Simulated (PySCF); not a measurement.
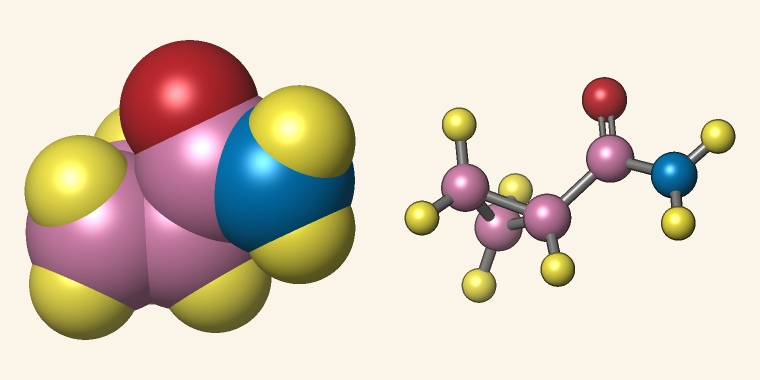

The same structure drawn twice, from different directions. Colours: nitrogen blue, carbon pink, oxygen red, hydrogen yellow.

Computed geometry: PBE0-D3(BJ)/def2-SVP optimisation. No frequency run is at hand to confirm it as a minimum.

Description:

It has 13 atoms: 4 carbon, 7 hydrogen, 1 nitrogen and 1 oxygen (C4H7NO). Its SMILES string is `NC(=O)C1CC1`. Independent rings (smallest set): 1 of 3 members. Among its groups: amide. Coordination, clear cases only: 1 N trigonal planar; 1 C trigonal planar.

More results for the same structure follow; atom numbers are the same in all pictures, views and colours differ.

Shape

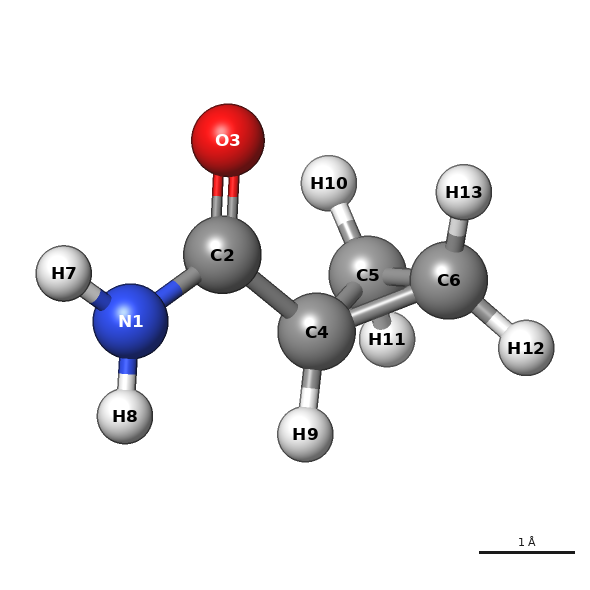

No frequency run is at hand to confirm it as a minimum.

Which atoms are bonded, and how long are the bonds?

```tsv
bond	length (Å)	order
N1–C2	1.358	single
N1–H7	1.011	single
N1–H8	1.008	single
C2–O3	1.217	double
C2–C4	1.496	single
C4–C5	1.509	single
C4–C6	1.507	single
C4–H9	1.094	single
C5–C6	1.485	single
C5–H10	1.093	single
C5–H11	1.093	single
C6–H12	1.093	single
C6–H13	1.093	single
```

Levels of theory compared

No frequency run is at hand to confirm it as a minimum. Program: PySCF 2.14.0.

At this fixed geometry, give HOMO–LUMO gap (eV) at these levels: B3LYP/def2-SVPD; BHandHLYP/def2-SVPD; HF/def2-SVPD; LDA/def2-SVPD; PBE/def2-SVPD; PBE0/def2-SVPD.

```
              level  HOMO–LUMO gap (eV)
    B3LYP/def2-SVPD                7.43
BHandHLYP/def2-SVPD               10.11
       HF/def2-SVPD               13.98
      LDA/def2-SVPD                5.27
      PBE/def2-SVPD                5.33
     PBE0/def2-SVPD                8.02
```

Polarisability

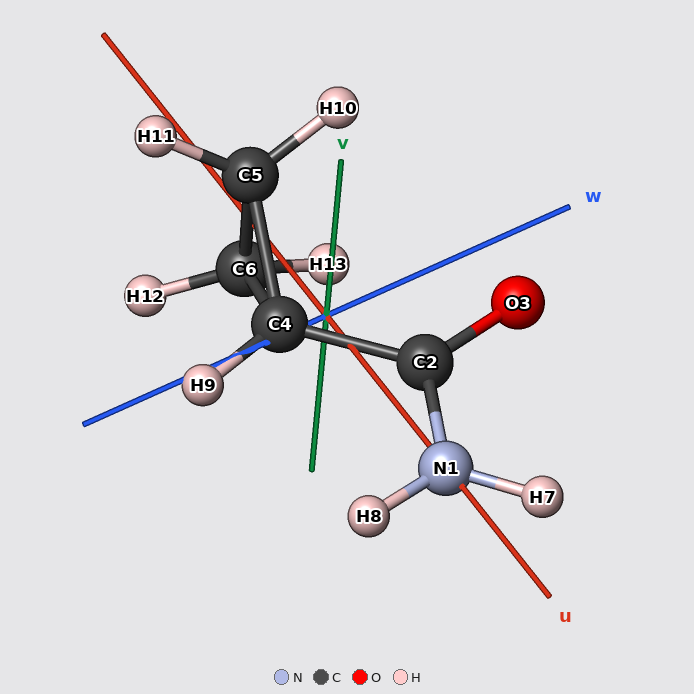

The lines u, v and w are the principal axes of the static dipole polarisability. No frequency run is at hand to confirm it as a minimum. Level of theory: PBE/def2-SVPD (PySCF 2.14.0).

> Along which axis is the molecule most polarisable, and along which least?

Most along u (close to the long direction N1···C6), least along v (nearly parallel to the C5–C6 bond).

> Give the three principal values.

u 73.8, v 50.0, w 59.2 bohr³; mean 61.0, anisotropy 20.8 bohr³.

Excitation

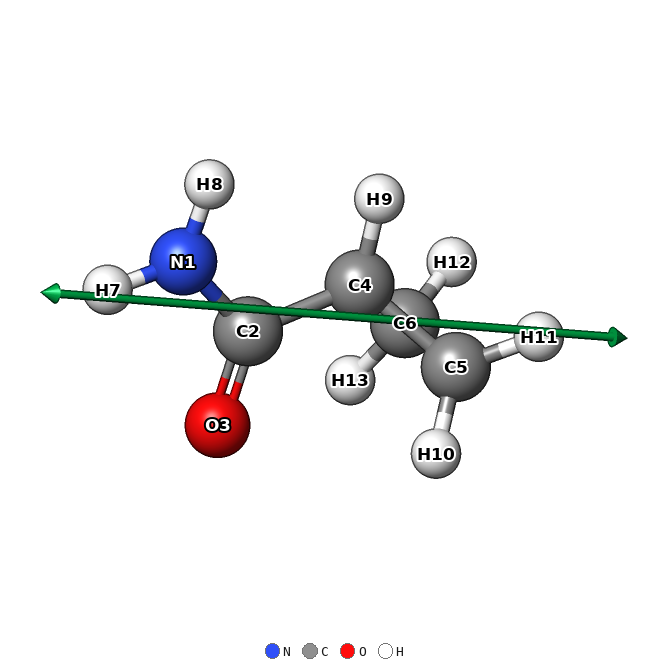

The double arrow shows the direction of the transition dipole to excited singlet state 2 (its length means nothing). No frequency run is at hand to confirm it as a minimum. Properties computed with TDDFT LDA/def2-SVPD, vertical, gas phase, core orbitals frozen in the response (PySCF 2.14.0).

> How is the transition polarised?

Close to the long direction N1···C6.

> Where does the transition lie, and how strong is it?

5.80 eV (214 nm), oscillator strength 0.016, mainly HOMO → LUMO+1 (weight 0.99); transition dipole 0.84 D.

Wall time of the runs with 13 atoms in the input: TDDFT HF/def2-SVPD, 26 s; PBE0-D3(BJ)/def2-SVP geometry optimisation, 58 s; TDDFT LDA/def2-SVPD, 61 s; TDDFT PBE/def2-SVPD, 91 s; TDDFT PBE0/def2-SVPD, 2 min; TDDFT BHandHLYP/def2-SVPD, 2.1 min; TDDFT B3LYP/def2-SVPD, 2.2 min. They ran on one thread of Arm Neoverse V1. This isn't a like-for-like benchmark. The hosts were shared with other jobs, which can slow a run.
